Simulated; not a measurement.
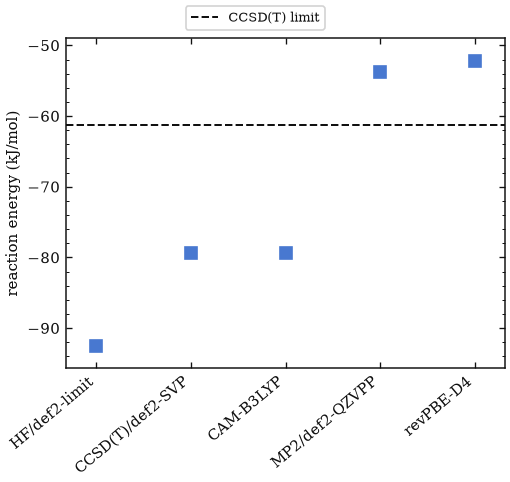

Electronic reaction energy of C₂H₈SeSi (CC[Se][SiH3]) + H₂ ([H][H]) → SiH₄Se ([SiH3][SeH]) + C₂H₆ (CC) (SMILES in brackets) at several levels (functionals in def2-TZVPP unless a basis is named), isolated molecules at PBE0-D4 triple-zeta geometries, minima by their frequencies, no zero-point or thermal terms. The line is frozen-core CCSD(T) at the basis limit (MP2 extrapolated from triple and quadruple zeta, plus CCSD(T) less MP2 in a smaller set). No dispersion term is added to CAM-B3LYP. The distance of CCSD(T)/def2-SVP and MP2/def2-QZVPP to the limit includes basis error.

Q: Which level comes closest to the line (CCSD(T) limit), and which misses most?

A: Closest MP2/def2-QZVPP (−53.8 kJ/mol), against −61.3 kJ/mol; farthest HF/def2-limit (−92.5 kJ/mol).

Q: Give the values.

A:
| level | kJ/mol | less CCSD(T) limit |
| --- | --- | --- |
| HF/def2-limit | −92.5 | −31.2 |
| CCSD(T)/def2-SVP | −79.4 | −18.1 |
| CAM-B3LYP | −79.3 | −18.0 |
| MP2/def2-QZVPP | −53.8 | 7.5 |
| revPBE-D4 | −52.2 | 9.0 |
| CCSD(T) limit | −61.3 | 0.0 |

Caveats: no scalar relativity up to krypton; outer-core shells are correlated without core-valence functions, which makes the correlated values less sure; one conformer of each flexible molecule.
